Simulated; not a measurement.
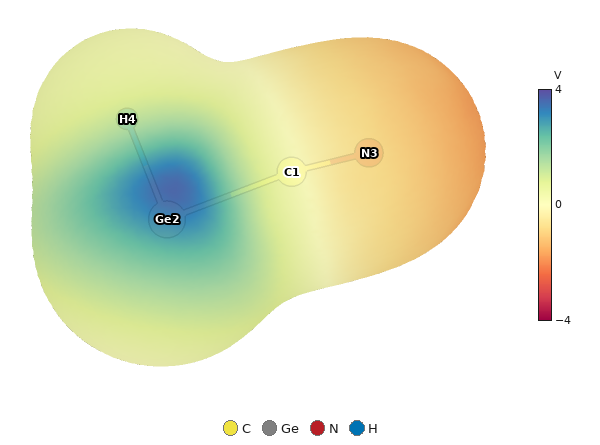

Figure. CHGeN (SMILES N#[C][GeH]). The electrostatic potential painted on the density surface at 0.002 e/bohr³, seen across its widest extent; the colour scale runs from red (negative) to blue (positive).

Geometry: r2SCAN-D4/def2-SVP.

Level of theory: isolated molecule in a Gaussian basis; Kohn-Sham density functional theory, functional PBE0.

Q: Which sites attract a positive test charge, and which a negative one?

A: A positive charge is drawn to the negative regions and a negative charge to the positive ones. The most negative region (about −1.7 V) lies over N3, the most positive (about +3.5 V) over Ge2. N3 is a likely acceptor of a hydrogen bond.

Q: How polar is the molecule by this calculation?

A: Its dipole moment is 3.70 D.

The run behind this (4 atoms in its input) took 3.9 s (wall time) on one thread of Arm Neoverse V1. The host was shared, and the program was a development build.
